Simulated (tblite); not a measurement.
# Run report: BSiNH4ClF, energy and gradient calculation

System: BSiNH4ClF.
Method: IPEA1-xTB, R-SCC, ddCPCM solvent (tblite 0.8.0).

The geometry: force field.

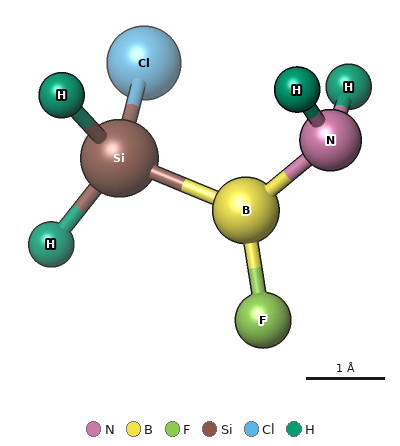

**Figure 1.** The input geometry (ball-and-stick view, seen at a tilt).

## Input file (run.py)
```python
import json
import numpy as np
from tblite.interface import Calculator
from rdkit import Chem

mol = Chem.MolFromMolFile("molecule.sdf", removeHs=False, sanitize=False)
symbols = [a.GetSymbol() for a in mol.GetAtoms()]
numbers = np.array([a.GetAtomicNum() for a in mol.GetAtoms()])
positions = mol.GetConformer().GetPositions() / 0.529177210903

xtb = Calculator("IPEA1-xTB", numbers, positions, charge=0, uhf=0)
xtb.set("verbosity", 0)
xtb.add("ddX-solvation", 78.4, "cpcm")
wfn = xtb.singlepoint()

print(f"E(total): {wfn.get('energy') * 2625.4996:.8f} kJ/mol")
eps = np.atleast_2d(wfn.get("orbital-energies")) * 27.211386
occ = np.atleast_2d(wfn.get("orbital-occupations"))
filled = occ.sum(axis=0) if eps.shape[0] == 1 else occ[0]
homo = np.nonzero(filled > 0.5)[0].max()
print("  MO   occupation   energy/eV")
for i in range(max(0, homo - 4), min(eps.shape[1], homo + 5)):
    print(f"{i + 1:4d} {filled[i]:10.4f} {eps[0, i]:12.4f}")
mu = wfn.get("dipole") * 2.541746
print(f"|mu|: {np.linalg.norm(mu):.4f} D, components " + " ".join(f"{c:.4f}" for c in mu))
q = wfn.get("charges")
g = wfn.get("gradient")
print("atom     charge      dE/dx        dE/dy        dE/dz   (Eh/bohr)")
for i, s in enumerate(symbols):
    print(f"{s:<2}{i + 1:<3} {q[i]:9.4f} {g[i, 0]:12.7f} {g[i, 1]:12.7f} {g[i, 2]:12.7f}")
print(f"gradient norm {np.linalg.norm(g):.6f} Eh/bohr")
out = {k: np.asarray(wfn.get(k)).tolist() for k in ("energy", "gradient", "charges", "dipole", "orbital-energies", "orbital-occupations")}
out.update(symbols=symbols, positions=(positions * 0.529177210903).tolist())
json.dump(out, open("results.json", "w"))
```

## File molecule.sdf
```

     RDKit          3D

  9  8  0  0  0  0  0  0  0  0999 V2000
    1.5591    0.7364   -0.4682 N   0  0  0  0  0  0  0  0  0  0  0  0
    0.7009   -0.4950   -0.2743 B   0  0  0  0  0  0  0  0  0  0  0  0
    1.2468   -1.7691   -0.6340 F   0  0  0  0  0  0  0  0  0  0  0  0
   -1.0199   -0.4002    0.4540 Si  0  0  0  0  0  4  0  0  0  0  0  0
   -2.3030    0.7370   -0.8179 Cl  0  0  0  0  0  0  0  0  0  0  0  0
    1.5747    1.2764    0.4446 H   0  0  0  0  0  0  0  0  0  0  0  0
    0.9816    1.4031   -1.1074 H   0  0  0  0  0  0  0  0  0  0  0  0
   -1.6062   -1.7535    0.5504 H   0  0  0  0  0  0  0  0  0  0  0  0
   -1.0455    0.2185    1.8357 H   0  0  0  0  0  0  0  0  0  0  0  0
  2  1  1  0
  3  2  1  0
  4  2  1  0
  5  4  1  0
  6  1  1  0
  7  1  1  0
  8  4  1  0
  9  4  1  0
M  END
$$$$
```

Hardware: 1 thread of Arm Neoverse V2, 24 GiB of memory available, shared host.

Launch command:
```bash
python run.py
```

## What the program printed
```
E(total): -51003.44863625 kJ/mol
  MO   occupation   energy/eV
  11     2.0000     -13.8250
  12     2.0000     -13.8211
  13     2.0000     -13.3791
  14     2.0000     -13.0135
  15     2.0000     -11.3624
  16     0.0000      -8.6588
  17     0.0000      -5.7787
  18     0.0000      -5.3143
  19     0.0000      -4.9673
|mu|: 3.5171 D, components 0.0620 2.7832 2.1494
atom     charge      dE/dx        dE/dy        dE/dz   (Eh/bohr)
N 1     -0.3452    0.0423943   -0.0002579    0.0026169
B 2      0.1229   -0.0920586    0.0238239    0.0380916
F 3     -0.2060    0.0130743   -0.0639893   -0.0107695
Si4      0.2280    0.0889893   -0.0161150   -0.0224746
Cl5     -0.1262   -0.0303254    0.0268973   -0.0327981
H 6      0.1965   -0.0005193    0.0117585    0.0263067
H 7      0.1998   -0.0283314    0.0253356   -0.0278204
H 8     -0.0479    0.0025280   -0.0174127   -0.0017583
H 9     -0.0219    0.0042488    0.0099595    0.0286057
gradient norm 0.179942 Eh/bohr
```

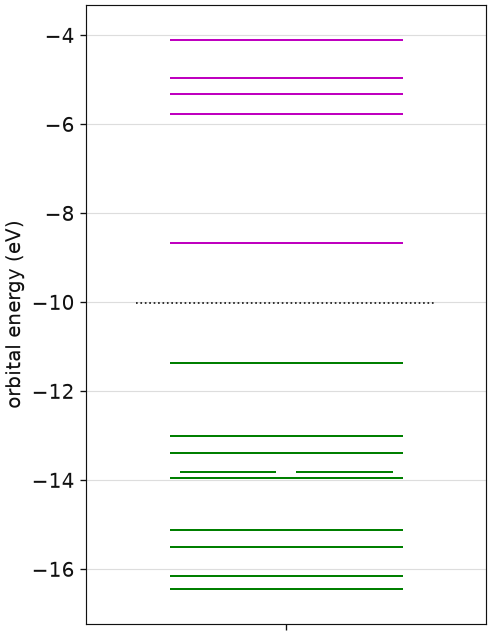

**Figure 2.** Orbital energies near the frontier; the dotted line parts filled from empty levels, and levels within 0.02 eV of each other stand side by side. Highest filled −11.36 eV, lowest empty −8.66 eV, 2.70 eV apart.

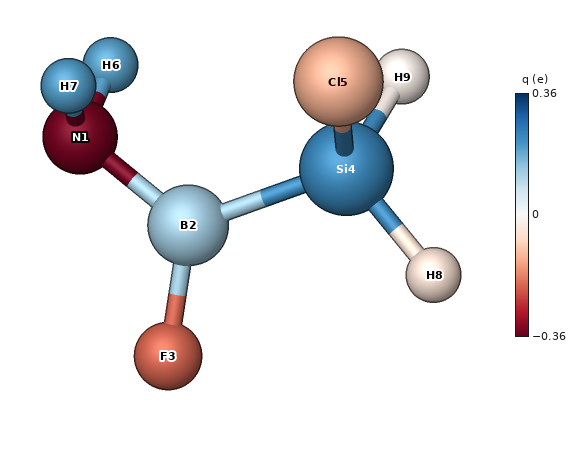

**Figure 3.** Mulliken charges, as the colour of each atom (ball-and-stick view, seen at an oblique angle; atoms are numbered from 1 in the order of the input). By element: N −0.35, B +0.12, F −0.21, Si +0.23, Cl −0.13 and H −0.05 to +0.20 e.

## Key numbers

- outcome: converged
- total energy: −19.426188 hartree
- basis functions: 41
- largest force: 5.268 eV/Å
- HOMO: −11.36 eV
- LUMO: −8.66 eV
- dipole moment: 3.52 D
- peak memory: 0.072 GiB

Timing: the tblite run behind this (9 atoms in its input) took 0.24 s of wall time on one thread of Arm Neoverse V2. The machine was shared with other jobs, which can slow a run.
